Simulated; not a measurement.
# Structure of SbAs

SbAs in the tetragonal space group I4mm, with a = 4.091 Å and c = 5.880 Å. The picture shows the structure after relaxing cell and atoms with PBEsol.

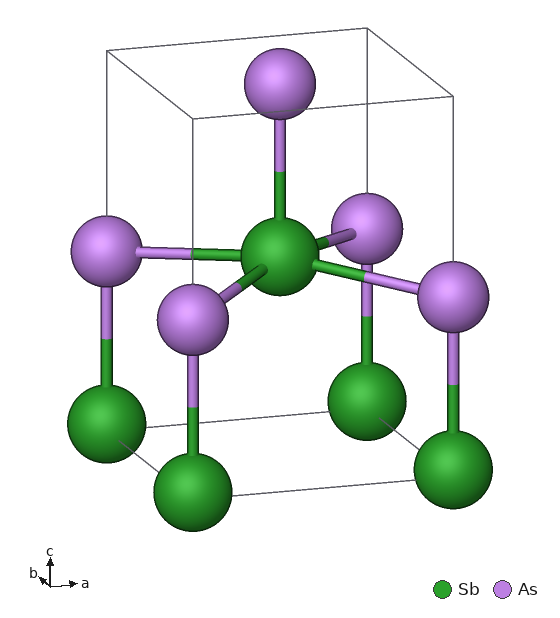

The picture shows more atoms than one cell owns: a corner is shared by eight cells, an edge by four and a face by two. That gives:

| element | place | drawn | share of each | atoms |
| --- | --- | --- | --- | --- |
| Sb | on an edge | 4 | 1/4 | 1 |
| Sb | inside | 1 | 1 | 1 |
| As | on an edge | 4 | 1/4 | 1 |
| As | inside | 1 | 1 | 1 |

So the cell holds 2 Sb and 2 As, which is two formula units of SbAs.

Its volume is 98.39 Å³ and the atoms in it weigh 393.36 u, so the density is 393.36 × 1.6605 / 98.39 = 6.64 g/cm³.

This arrangement was built for the calculation; it isn't taken from a measured crystal.

Measured cost: 20 s on 4 threads of Arm Neoverse V2, shared host (cell relaxation, PBEsol, SbAs, 2 atoms, k-mesh 12×12×12, cutoff 420 eV).
